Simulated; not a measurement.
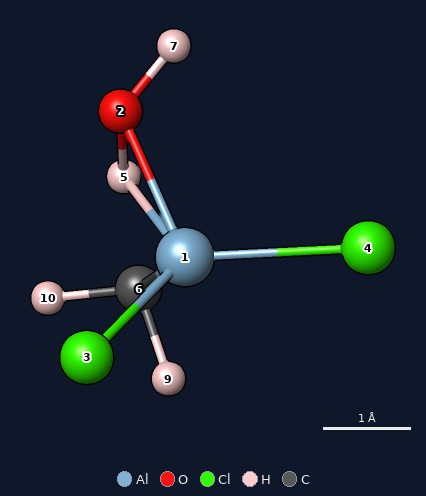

Fig. 1: The input geometry (ball-and-stick view, seen at an oblique angle; atoms are numbered from 1 in the order of the input). Sticks mark near contacts. Bond lengths as drawn: Al–C 2.13 Å, Al–Cl 2.13 to 2.14 Å, Al–H 1.82 Å, Al–O 1.89 Å, C–H 1.11 to 1.12 Å and H–O 0.98 to 1.25 Å.

**Molecular dynamics, with input and output: CH5AlCl2O (part 1 of 3)**

CH5AlCl2O, computed with RKS PBE/cc-pVDZ.

It belongs to a series of runs on one base structure; here: dynamics from the highest image of the converged band. Figures and captions count atoms from 1; the log counts them from 0 in places.

### Input
```yaml
crystal:
  periodic: [false, false, false]
  atoms:
    - { symbol: Al, position_ang: [-0.423385, -0.250613, -0.904738] }
    - { symbol: O, position_ang: [1.030578, 0.962792, -0.926552] }
    - { symbol: Cl, position_ang: [-0.05612, -2.089859, -1.923818] }
    - { symbol: Cl, position_ang: [-2.295418, 0.755293, -1.188874] }
    - { symbol: H, position_ang: [0.756751, 0.55637, 0.219036] }
    - { symbol: C, position_ang: [0.088916, -0.337075, 1.157938] }
    - { symbol: H, position_ang: [0.82106, 1.91073, -1.062986] }
    - { symbol: H, position_ang: [-0.231652, 0.448617, 1.871642] }
    - { symbol: H, position_ang: [-0.701356, -1.124127, 1.233904] }
    - { symbol: H, position_ang: [1.010724, -0.832025, 1.524349] }
basis:
  gaussian: { orbitals: cc-pVDZ }
hamiltonian:
  xc: pbe
md:
  timestep: 0.5
  n_steps: 200
  ensemble: nve
  temperature: 100.0
  initial_velocities: maxwell_boltzmann
  seed: 2741
```

Command:
```bash
dft run input.yaml --threads 2 --pin off --max-ram 3072MiB --backend cpu --events-out ev --progress --plain --runs-dir out
```

### The program's output
```
Engine: dft, aarch64-unknown-linux-gnu
Functional definition: PBE
  parameter kappa = 0.804
  parameter beta = 0.06672455060314922
  exchange = pbe_x(kappa = kappa, mu = beta*pi^2/3)
  correlation = pbe_c(beta = beta)
1386 factors; their error is unknown
mean field evaluation 1: about -34784.7279 eV, gradient 6.7e1 eV
mean field evaluation 2: about -34764.4365 eV, gradient 1.1e2 eV
mean field evaluation 4: about -34794.2839 eV, gradient 7.5e0 eV
mean field evaluation 8: about -34794.4122 eV, gradient 2.1e-1 eV
mean field evaluation 16: about -34794.3327 eV, gradient 2.5e-4 eV
mean field -34794.33267764 eV, -1278.6681414574 hartree, gradient 1.2e-5 eV, S^2 0.000000; 0 other end points of the search recorded, 0 dependent functions left out
the calculation of the forces begins
reference -34794.33271868 eV, -1278.6681429659 hartree; 33, 33 occupied and 74, 74 virtual orbitals, 1386 factors
md step     0: t =     0.00 fs  T =   100.0 K  F+E_penalty+E_count = -34794.33267764 eV  E_kin = 0.103408 eV  conserved = -34794.22926964 eV  (28 SCF iters)
these checks for a lower state are left out or cut short: starts, cluster_reference, orbital_swaps, neighbouring_geometries, increment
1386 factors; their error is unknown
mean field -34794.33169626 eV, -1278.6681053924 hartree, gradient 2.0e-5 eV, S^2 0.000000; 0 other end points of the search recorded, 0 dependent functions left out
the calculation of the forces begins
reference -34794.33173732 eV, -1278.6681069014 hartree; 33, 33 occupied and 74, 74 virtual orbitals, 1386 factors
md step     1: t =     0.50 fs  T =    99.1 K  F+E_penalty+E_count = -34794.33169626 eV  E_kin = 0.102439 eV  conserved = -34794.22925741 eV  (31 SCF iters)
[... from here on the SCF iterations and repeated set-up lines of each step are left out, up to the last step ...]
md step     2: t =     1.00 fs  T =    96.6 K  F+E_penalty+E_count = -34794.32912642 eV  E_kin = 0.099903 eV  conserved = -34794.22922305 eV  (31 SCF iters)
md step     3: t =     1.50 fs  T =    93.2 K  F+E_penalty+E_count = -34794.32551145 eV  E_kin = 0.096334 eV  conserved = -34794.22917749 eV  (31 SCF iters)
md step     4: t =     2.00 fs  T =    89.4 K  F+E_penalty+E_count = -34794.32157225 eV  E_kin = 0.092439 eV  conserved = -34794.22913371 eV  (31 SCF iters)
md step     5: t =     2.50 fs  T =    86.0 K  F+E_penalty+E_count = -34794.31800301 eV  E_kin = 0.088900 eV  conserved = -34794.22910308 eV  (31 SCF iters)
md step     6: t =     3.00 fs  T =    83.4 K  F+E_penalty+E_count = -34794.31528996 eV  E_kin = 0.086197 eV  conserved = -34794.22909275 eV  (31 SCF iters)
md step     7: t =     3.50 fs  T =    81.7 K  F+E_penalty+E_count = -34794.31359765 eV  E_kin = 0.084494 eV  conserved = -34794.22910405 eV  (31 SCF iters)
md step     8: t =     4.00 fs  T =    80.9 K  F+E_penalty+E_count = -34794.31274759 eV  E_kin = 0.083615 eV  conserved = -34794.22913298 eV  (31 SCF iters)
md step     9: t =     4.50 fs  T =    80.4 K  F+E_penalty+E_count = -34794.31228789 eV  E_kin = 0.083118 eV  conserved = -34794.22916957 eV  (32 SCF iters)
md step    10: t =     5.00 fs  T =    79.7 K  F+E_penalty+E_count = -34794.31164153 eV  E_kin = 0.082439 eV  conserved = -34794.22920266 eV  (30 SCF iters)
md step    11: t =     5.50 fs  T =    78.4 K  F+E_penalty+E_count = -34794.31028825 eV  E_kin = 0.081067 eV  conserved = -34794.22922122 eV  (31 SCF iters)
md step    12: t =     6.00 fs  T =    76.1 K  F+E_penalty+E_count = -34794.30793926 eV  E_kin = 0.078721 eV  conserved = -34794.22921787 eV  (31 SCF iters)
md step    13: t =     6.50 fs  T =    73.0 K  F+E_penalty+E_count = -34794.30465142 eV  E_kin = 0.075460 eV  conserved = -34794.22919138 eV  (31 SCF iters)
md step    14: t =     7.00 fs  T =    69.3 K  F+E_penalty+E_count = -34794.30084255 eV  E_kin = 0.071694 eV  conserved = -34794.22914829 eV  (31 SCF iters)
md step    15: t =     7.50 fs  T =    65.8 K  F+E_penalty+E_count = -34794.29719039 eV  E_kin = 0.068090 eV  conserved = -34794.22910078 eV  (31 SCF iters)
md step    16: t =     8.00 fs  T =    63.2 K  F+E_penalty+E_count = -34794.29443980 eV  E_kin = 0.065376 eV  conserved = -34794.22906342 eV  (32 SCF iters)
md step    17: t =     8.50 fs  T =    62.0 K  F+E_penalty+E_count = -34794.29317535 eV  E_kin = 0.064127 eV  conserved = -34794.22904801 eV  (31 SCF iters)
md step    18: t =     9.00 fs  T =    62.5 K  F+E_penalty+E_count = -34794.29363974 eV  E_kin = 0.064581 eV  conserved = -34794.22905869 eV  (28 SCF iters)
md step    19: t =     9.50 fs  T =    64.4 K  F+E_penalty+E_count = -34794.29566786 eV  E_kin = 0.066577 eV  conserved = -34794.22909071 eV  (31 SCF iters)
md step    20: t =    10.00 fs  T =    67.3 K  F+E_penalty+E_count = -34794.29876199 eV  E_kin = 0.069630 eV  conserved = -34794.22913184 eV  (31 SCF iters)
md step    21: t =    10.50 fs  T =    70.7 K  F+E_penalty+E_count = -34794.30228009 eV  E_kin = 0.073113 eV  conserved = -34794.22916742 eV  (31 SCF iters)
md step    22: t =    11.00 fs  T =    74.0 K  F+E_penalty+E_count = -34794.30566465 eV  E_kin = 0.076479 eV  conserved = -34794.22918549 eV  (31 SCF iters)
md step    23: t =    11.50 fs  T =    76.8 K  F+E_penalty+E_count = -34794.30863191 eV  E_kin = 0.079452 eV  conserved = -34794.22918009 eV  (31 SCF iters)
md step    24: t =    12.00 fs  T =    79.4 K  F+E_penalty+E_count = -34794.31126578 eV  E_kin = 0.082113 eV  conserved = -34794.22915263 eV  (31 SCF iters)
md step    25: t =    12.50 fs  T =    82.1 K  F+E_penalty+E_count = -34794.31399963 eV  E_kin = 0.084889 eV  conserved = -34794.22911033 eV  (31 SCF iters)
md step    26: t =    13.00 fs  T =    85.5 K  F+E_penalty+E_count = -34794.31750648 eV  E_kin = 0.088443 eV  conserved = -34794.22906346 eV  (31 SCF iters)
md step    27: t =    13.50 fs  T =    90.4 K  F+E_penalty+E_count = -34794.32253845 eV  E_kin = 0.093516 eV  conserved = -34794.22902290 eV  (31 SCF iters)
md step    28: t =    14.00 fs  T =    97.4 K  F+E_penalty+E_count = -34794.32975695 eV  E_kin = 0.100760 eV  conserved = -34794.22899733 eV  (31 SCF iters)
md step    29: t =    14.50 fs  T =   107.0 K  F+E_penalty+E_count = -34794.33959132 eV  E_kin = 0.110598 eV  conserved = -34794.22899290 eV  (31 SCF iters)
md step    30: t =    15.00 fs  T =   119.1 K  F+E_penalty+E_count = -34794.35214561 eV  E_kin = 0.123134 eV  conserved = -34794.22901173 eV  (31 SCF iters)
md step    31: t =    15.50 fs  T =   133.6 K  F+E_penalty+E_count = -34794.36716924 eV  E_kin = 0.138117 eV  conserved = -34794.22905198 eV  (31 SCF iters)
md step    32: t =    16.00 fs  T =   149.9 K  F+E_penalty+E_count = -34794.38409329 eV  E_kin = 0.154985 eV  conserved = -34794.22910827 eV  (30 SCF iters)
md step    33: t =    16.50 fs  T =   167.3 K  F+E_penalty+E_count = -34794.40212433 eV  E_kin = 0.172951 eV  conserved = -34794.22917307 eV  (28 SCF iters)
md step    34: t =    17.00 fs  T =   184.8 K  F+E_penalty+E_count = -34794.42037435 eV  E_kin = 0.191136 eV  conserved = -34794.22923841 eV  (28 SCF iters)
md step    35: t =    17.50 fs  T =   201.8 K  F+E_penalty+E_count = -34794.43799570 eV  E_kin = 0.208698 eV  conserved = -34794.22929769 eV  (30 SCF iters)
md step    36: t =    18.00 fs  T =   217.5 K  F+E_penalty+E_count = -34794.45429317 eV  E_kin = 0.224947 eV  conserved = -34794.22934652 eV  (30 SCF iters)
md step    37: t =    18.50 fs  T =   231.5 K  F+E_penalty+E_count = -34794.46880372 eV  E_kin = 0.239424 eV  conserved = -34794.22937924 eV  (28 SCF iters)
md step    38: t =    19.00 fs  T =   243.7 K  F+E_penalty+E_count = -34794.48137694 eV  E_kin = 0.251989 eV  conserved = -34794.22938753 eV  (30 SCF iters)
md step    39: t =    19.50 fs  T =   254.3 K  F+E_penalty+E_count = -34794.49229539 eV  E_kin = 0.262938 eV  conserved = -34794.22935761 eV  (29 SCF iters)
md step    40: t =    20.00 fs  T =   264.2 K  F+E_penalty+E_count = -34794.50245087 eV  E_kin = 0.273173 eV  conserved = -34794.22927738 eV  (30 SCF iters)
md step    41: t =    20.50 fs  T =   275.0 K  F+E_penalty+E_count = -34794.51347766 eV  E_kin = 0.284327 eV  conserved = -34794.22915073 eV  (30 SCF iters)
md step    42: t =    21.00 fs  T =   288.8 K  F+E_penalty+E_count = -34794.52763668 eV  E_kin = 0.298625 eV  conserved = -34794.22901176 eV  (30 SCF iters)
md step    43: t =    21.50 fs  T =   307.8 K  F+E_penalty+E_count = -34794.54726165 eV  E_kin = 0.318340 eV  conserved = -34794.22892212 eV  (29 SCF iters)
md step    44: t =    22.00 fs  T =   333.5 K  F+E_penalty+E_count = -34794.57382867 eV  E_kin = 0.344886 eV  conserved = -34794.22894222 eV  (29 SCF iters)
md step    45: t =    22.50 fs  T =   365.5 K  F+E_penalty+E_count = -34794.60707635 eV  E_kin = 0.377985 eV  conserved = -34794.22909111 eV  (29 SCF iters)
md step    46: t =    23.00 fs  T =   401.7 K  F+E_penalty+E_count = -34794.64474923 eV  E_kin = 0.415422 eV  conserved = -34794.22932760 eV  (30 SCF iters)
md step    47: t =    23.50 fs  T =   438.7 K  F+E_penalty+E_count = -34794.68322671 eV  E_kin = 0.453656 eV  conserved = -34794.22957069 eV  (30 SCF iters)
md step    48: t =    24.00 fs  T =   472.9 K  F+E_penalty+E_count = -34794.71873943 eV  E_kin = 0.488995 eV  conserved = -34794.22974409 eV  (29 SCF iters)
md step    49: t =    24.50 fs  T =   501.6 K  F+E_penalty+E_count = -34794.74853647 eV  E_kin = 0.518727 eV  conserved = -34794.22980935 eV  (29 SCF iters)
md step    50: t =    25.00 fs  T =   523.9 K  F+E_penalty+E_count = -34794.77150512 eV  E_kin = 0.541734 eV  conserved = -34794.22977068 eV  (29 SCF iters)
md step    51: t =    25.50 fs  T =   540.1 K  F+E_penalty+E_count = -34794.78814734 eV  E_kin = 0.558488 eV  conserved = -34794.22965897 eV  (27 SCF iters)
md step    52: t =    26.00 fs  T =   551.8 K  F+E_penalty+E_count = -34794.80013547 eV  E_kin = 0.570623 eV  conserved = -34794.22951202 eV  (28 SCF iters)
md step    53: t =    26.50 fs  T =   561.3 K  F+E_penalty+E_count = -34794.80974510 eV  E_kin = 0.580386 eV  conserved = -34794.22935952 eV  (27 SCF iters)
md step    54: t =    27.00 fs  T =   570.7 K  F+E_penalty+E_count = -34794.81937545 eV  E_kin = 0.590154 eV  conserved = -34794.22922160 eV  (27 SCF iters)
md step    55: t =    27.50 fs  T =   582.3 K  F+E_penalty+E_count = -34794.83121499 eV  E_kin = 0.602104 eV  conserved = -34794.22911052 eV  (27 SCF iters)
md step    56: t =    28.00 fs  T =   597.6 K  F+E_penalty+E_count = -34794.84702403 eV  E_kin = 0.617988 eV  conserved = -34794.22903643 eV  (27 SCF iters)
md step    57: t =    28.50 fs  T =   617.9 K  F+E_penalty+E_count = -34794.86795962 eV  E_kin = 0.638949 eV  conserved = -34794.22901063 eV  (28 SCF iters)
md step    58: t =    29.00 fs  T =   643.4 K  F+E_penalty+E_count = -34794.89438724 eV  E_kin = 0.665340 eV  conserved = -34794.22904767 eV  (27 SCF iters)
md step    59: t =    29.50 fs  T =   673.5 K  F+E_penalty+E_count = -34794.92566465 eV  E_kin = 0.696503 eV  conserved = -34794.22916180 eV  (28 SCF iters)
md step    60: t =    30.00 fs  T =   706.5 K  F+E_penalty+E_count = -34794.95995653 eV  E_kin = 0.730600 eV  conserved = -34794.22935652 eV  (28 SCF iters)
md step    61: t =    30.50 fs  T =   739.4 K  F+E_penalty+E_count = -34794.99422076 eV  E_kin = 0.764608 eV  conserved = -34794.22961316 eV  (27 SCF iters)
md step    62: t =    31.00 fs  T =   768.5 K  F+E_penalty+E_count = -34795.02455033 eV  E_kin = 0.794672 eV  conserved = -34794.22987843 eV  (28 SCF iters)
md step    63: t =    31.50 fs  T =   790.0 K  F+E_penalty+E_count = -34795.04703394 eV  E_kin = 0.816970 eV  conserved = -34794.23006358 eV  (28 SCF iters)
md step    64: t =    32.00 fs  T =   801.7 K  F+E_penalty+E_count = -34795.05911655 eV  E_kin = 0.829048 eV  conserved = -34794.23006836 eV  (28 SCF iters)
md step    65: t =    32.50 fs  T =   803.8 K  F+E_penalty+E_count = -34795.06107017 eV  E_kin = 0.831235 eV  conserved = -34794.22983494 eV  (28 SCF iters)
md step    66: t =    33.00 fs  T =   800.1 K  F+E_penalty+E_count = -34795.05675036 eV  E_kin = 0.827335 eV  conserved = -34794.22941511 eV  (28 SCF iters)
md step    67: t =    33.50 fs  T =   796.6 K  F+E_penalty+E_count = -34795.05270393 eV  E_kin = 0.823715 eV  conserved = -34794.22898863 eV  (28 SCF iters)
md step    68: t =    34.00 fs  T =   799.4 K  F+E_penalty+E_count = -34795.05543202 eV  E_kin = 0.826650 eV  conserved = -34794.22878221 eV  (28 SCF iters)
md step    69: t =    34.50 fs  T =   811.5 K  F+E_penalty+E_count = -34795.06804758 eV  E_kin = 0.839130 eV  conserved = -34794.22891794 eV  (28 SCF iters)
md step    70: t =    35.00 fs  T =   830.9 K  F+E_penalty+E_count = -34795.08850007 eV  E_kin = 0.859179 eV  conserved = -34794.22932096 eV  (28 SCF iters)
md step    71: t =    35.50 fs  T =   851.9 K  F+E_penalty+E_count = -34795.11067158 eV  E_kin = 0.880894 eV  conserved = -34794.22977764 eV  (28 SCF iters)
md step    72: t =    36.00 fs  T =   867.9 K  F+E_penalty+E_count = -34795.12752733 eV  E_kin = 0.897443 eV  conserved = -34794.23008408 eV  (28 SCF iters)
md step    73: t =    36.50 fs  T =   874.3 K  F+E_penalty+E_count = -34795.13420299 eV  E_kin = 0.904053 eV  conserved = -34794.23014963 eV  (28 SCF iters)
md step    74: t =    37.00 fs  T =   869.8 K  F+E_penalty+E_count = -34795.12947557 eV  E_kin = 0.899475 eV  conserved = -34794.23000028 eV  (28 SCF iters)
md step    75: t =    37.50 fs  T =   856.6 K  F+E_penalty+E_count = -34795.11548266 eV  E_kin = 0.885761 eV  conserved = -34794.22972214 eV  (28 SCF iters)
md step    76: t =    38.00 fs  T =   838.5 K  F+E_penalty+E_count = -34795.09646281 eV  E_kin = 0.867056 eV  conserved = -34794.22940680 eV  (28 SCF iters)
md step    77: t =    38.50 fs  T =   820.3 K  F+E_penalty+E_count = -34795.07733312 eV  E_kin = 0.848208 eV  conserved = -34794.22912521 eV  (28 SCF iters)
md step    78: t =    39.00 fs  T =   806.1 K  F+E_penalty+E_count = -34795.06254334 eV  E_kin = 0.833620 eV  conserved = -34794.22892299 eV  (29 SCF iters)
md step    79: t =    39.50 fs  T =   799.2 K  F+E_penalty+E_count = -34795.05530453 eV  E_kin = 0.826477 eV  conserved = -34794.22882748 eV  (27 SCF iters)
md step    80: t =    40.00 fs  T =   801.0 K  F+E_penalty+E_count = -34795.05712069 eV  E_kin = 0.828267 eV  conserved = -34794.22885330 eV  (28 SCF iters)
md step    81: t =    40.50 fs  T =   810.9 K  F+E_penalty+E_count = -34795.06754739 eV  E_kin = 0.838544 eV  conserved = -34794.22900313 eV  (28 SCF iters)
md step    82: t =    41.00 fs  T =   826.7 K  F+E_penalty+E_count = -34795.08416940 eV  E_kin = 0.854907 eV  conserved = -34794.22926250 eV  (28 SCF iters)
md step    83: t =    41.50 fs  T =   844.5 K  F+E_penalty+E_count = -34795.10287959 eV  E_kin = 0.873290 eV  conserved = -34794.22958967 eV  (28 SCF iters)
md step    84: t =    42.00 fs  T =   859.4 K  F+E_penalty+E_count = -34795.11860575 eV  E_kin = 0.888701 eV  conserved = -34794.22990463 eV  (27 SCF iters)
md step    85: t =    42.50 fs  T =   867.0 K  F+E_penalty+E_count = -34795.12660841 eV  E_kin = 0.896515 eV  conserved = -34794.23009347 eV  (28 SCF iters)
md step    86: t =    43.00 fs  T =   864.7 K  F+E_penalty+E_count = -34795.12424613 eV  E_kin = 0.894204 eV  conserved = -34794.23004231 eV  (28 SCF iters)
md step    87: t =    43.50 fs  T =   853.8 K  F+E_penalty+E_count = -34795.11264432 eV  E_kin = 0.882936 eV  conserved = -34794.22970856 eV  (27 SCF iters)
md step    88: t =    44.00 fs  T =   839.4 K  F+E_penalty+E_count = -34795.09719459 eV  E_kin = 0.867999 eV  conserved = -34794.22919524 eV  (27 SCF iters)
md step    89: t =    44.50 fs  T =   828.9 K  F+E_penalty+E_count = -34795.08585914 eV  E_kin = 0.857112 eV  conserved = -34794.22874728 eV  (27 SCF iters)
md step    90: t =    45.00 fs  T =   828.6 K  F+E_penalty+E_count = -34795.08545239 eV  E_kin = 0.856836 eV  conserved = -34794.22861644 eV  (27 SCF iters)
md step    91: t =    45.50 fs  T =   840.4 K  F+E_penalty+E_count = -34795.09791933 eV  E_kin = 0.869042 eV  conserved = -34794.22887729 eV  (27 SCF iters)
md step    92: t =    46.00 fs  T =   860.5 K  F+E_penalty+E_count = -34795.11923905 eV  E_kin = 0.889868 eV  conserved = -34794.22937073 eV  (27 SCF iters)
md step    93: t =    46.50 fs  T =   881.9 K  F+E_penalty+E_count = -34795.14175228 eV  E_kin = 0.911918 eV  conserved = -34794.22983398 eV  (28 SCF iters)
md step    94: t =    47.00 fs  T =   897.4 K  F+E_penalty+E_count = -34795.15808219 eV  E_kin = 0.928003 eV  conserved = -34794.23007914 eV  (27 SCF iters)
md step    95: t =    47.50 fs  T =   903.2 K  F+E_penalty+E_count = -34795.16406156 eV  E_kin = 0.933994 eV  conserved = -34794.23006750 eV  (28 SCF iters)
md step    96: t =    48.00 fs  T =   899.0 K  F+E_penalty+E_count = -34795.15948370 eV  E_kin = 0.929615 eV  conserved = -34794.22986877 eV  (27 SCF iters)
md step    97: t =    48.50 fs  T =   887.3 K  F+E_penalty+E_count = -34795.14716641 eV  E_kin = 0.917581 eV  conserved = -34794.22958504 eV  (28 SCF iters)
md step    98: t =    49.00 fs  T =   872.4 K  F+E_penalty+E_count = -34795.13141873 eV  E_kin = 0.902117 eV  conserved = -34794.22930147 eV  (28 SCF iters)
md step    99: t =    49.50 fs  T =   858.4 K  F+E_penalty+E_count = -34795.11668285 eV  E_kin = 0.887610 eV  conserved = -34794.22907316 eV  (28 SCF iters)
md step   100: t =    50.00 fs  T =   848.7 K  F+E_penalty+E_count = -34795.10660290 eV  E_kin = 0.877671 eV  conserved = -34794.22893176 eV  (28 SCF iters)
md step   101: t =    50.50 fs  T =   845.7 K  F+E_penalty+E_count = -34795.10346242 eV  E_kin = 0.874567 eV  conserved = -34794.22889528 eV  (28 SCF iters)
md step   102: t =    51.00 fs  T =   849.9 K  F+E_penalty+E_count = -34795.10786620 eV  E_kin = 0.878894 eV  conserved = -34794.22897172 eV  (28 SCF iters)
md step   103: t =    51.50 fs  T =   860.1 K  F+E_penalty+E_count = -34795.11861087 eV  E_kin = 0.889454 eV  conserved = -34794.22915672 eV  (29 SCF iters)
md step   104: t =    52.00 fs  T =   873.6 K  F+E_penalty+E_count = -34795.13278271 eV  E_kin = 0.903357 eV  conserved = -34794.22942562 eV  (28 SCF iters)
md step   105: t =    52.50 fs  T =   886.3 K  F+E_penalty+E_count = -34795.14619637 eV  E_kin = 0.916472 eV  conserved = -34794.22972423 eV  (28 SCF iters)
```

The PBE/cc-pVDZ dynamics run behind this (10 atoms in its input) took 6.2 min on 2 threads of Arm Neoverse V2, with a peak memory of 0.17 GiB. The host was shared, and the program was a development build.
